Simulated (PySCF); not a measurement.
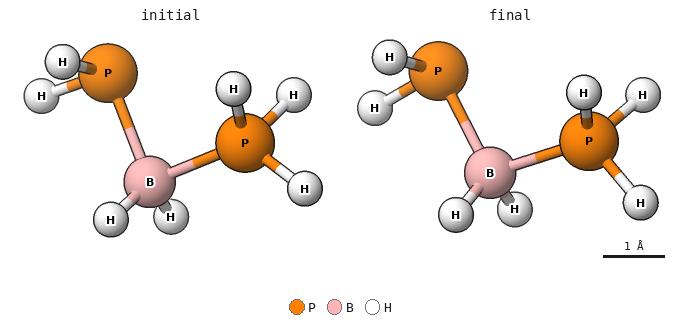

The structure of BP2H7 before (left) and after (right) a relaxation, at one scale.

Style: ball-and-stick. Shown at a tilt.

The start comes from GFN2-xTB.

All numbers below come from PBE0-D3(BJ)/def2-SVP geometry optimisation, gas phase in PySCF. 

### What changed between the two?

An H atom moves most after the best rigid fit: 0.27 Å. By element the largest moves are H 0.27 Å, P 0.18 Å, B 0.16 Å. Among the contacts that change: H–P 1.382 → 1.426 Å, B–H 1.184 → 1.218 Å, B–P 1.988 → 1.981 Å, B–P 1.922 → 1.928 Å. Bond angles that change, for instance: P–B–P 94.7° → 105.4°, B–P–H 127.1° → 118.0°, P–B–H 109.6° → 104.9°. Over 6 geometry steps the energy falls by 18.6 kJ/mol. Largest force component: 0.9 eV/Å at the start, 0.0056 eV/Å at the end. The run took about 15 core-seconds on a shared host.
